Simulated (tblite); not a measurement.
# C8H16P: the cost of one run

Programs: tblite 0.8.0 and PySCF 2.14.0, with density-fitted response routines of our own. Each step states its level of theory. These are calculated values for one molecule in the gas phase, unless marked as measured. Atoms are numbered from 0 throughout.

## Step 1: The starting structure

25 atoms, charge 1, multiplicity 1; geometry from: force field or distance geometry start.

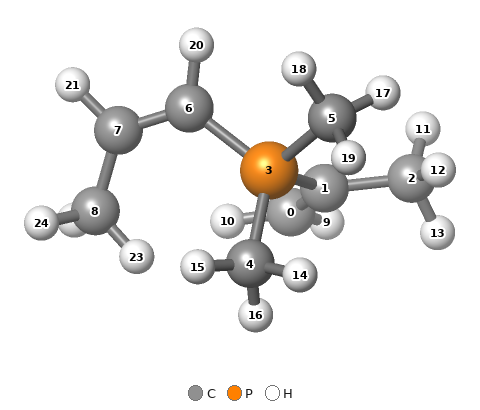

As it starts; carbon grey, phosphorus orange, hydrogen white, atoms numbered.

## Step 2: Optimising the geometry with GFN2-xTB

What the job is given:

```
{"job": {"kind": "relax", "xc": "GFN2-xTB", "basis": "xTB"}, "charge": 1, "multiplicity": 1}
C      1.407900    -1.744000     0.287300
C      1.441300    -0.431700     0.012600
C      2.804200     0.142000    -0.236400
P     -0.051300     0.585900    -0.027200
C     -0.484200     0.978400     1.672400
C      0.378500     2.179100    -0.806600
C     -1.308900    -0.085800    -1.046700
C     -2.225300    -0.966000    -0.662900
C     -2.331200    -1.530000     0.682100
H      2.337200    -2.316400     0.305500
H      0.461400    -2.257600     0.490400
H      3.170800    -0.324100    -1.181600
H      2.821800     1.233200    -0.265400
H      3.481800    -0.177800     0.597200
H      0.024900     1.965100     1.923900
H     -1.553400     1.193400     1.863300
H     -0.033800     0.288200     2.438600
H      1.332600     2.109000    -1.350700
H     -0.416900     2.469400    -1.541700
H      0.376100     2.974200    -0.033600
H     -1.375600     0.235900    -2.096000
H     -2.973500    -1.310900    -1.411200
H     -2.229900    -2.644400     0.710000
H     -1.668500    -1.179500     1.440600
H     -3.397100    -1.361400     1.023800
```

On the command line:

```bash
$ OMP_NUM_THREADS=1 python probes_run.py task.json out
```

This one command runs all jobs of the session in turn.

**Question.** How long does this first job take on 1 thread of Arm Neoverse V1, shared host, and how much memory does it need?

About 2.1 s, with a peak of 0.18 GiB.
